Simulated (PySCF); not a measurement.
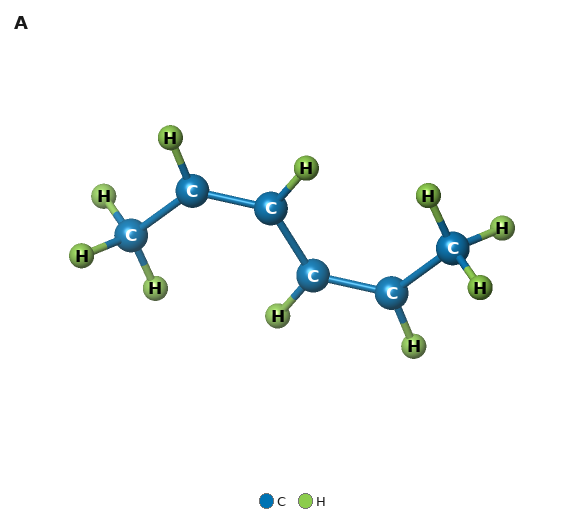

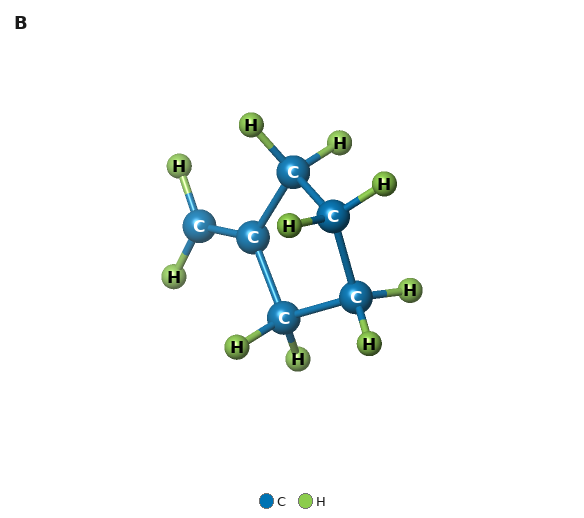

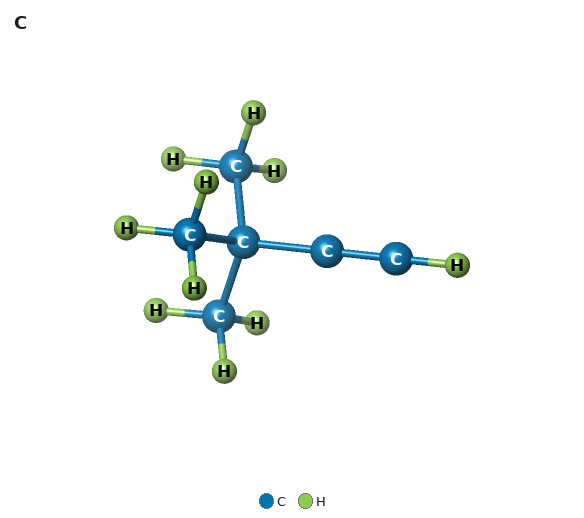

3 stationary structures of one formula. Geometries: PBE0-D3(BJ)/def2-SVP. Electronic energies: PBE0-D3(BJ)/def2-SVP (PySCF 2.14.0), without zero-point energy. No frequency run is at hand to confirm each as a minimum. Each is one conformer, not always the lowest.

How are they related?

They are constitutional isomers of C6H10: A `C/C=C\C=C/C`, B `C=C1CCCC1`, C `C#CC(C)(C)C`.

Which structure is the most stable?

B is lowest; A lies 62.3 kJ/mol above it, C lies 144.9 kJ/mol above it.

Run times: 3 timed runs behind this (PBE0-D3(BJ)/def2-SVP geometry optimisation) took 20 to 33 s of wall time each, on one thread of Intel Xeon Platinum 8488C (where recorded). Some shared hosts.
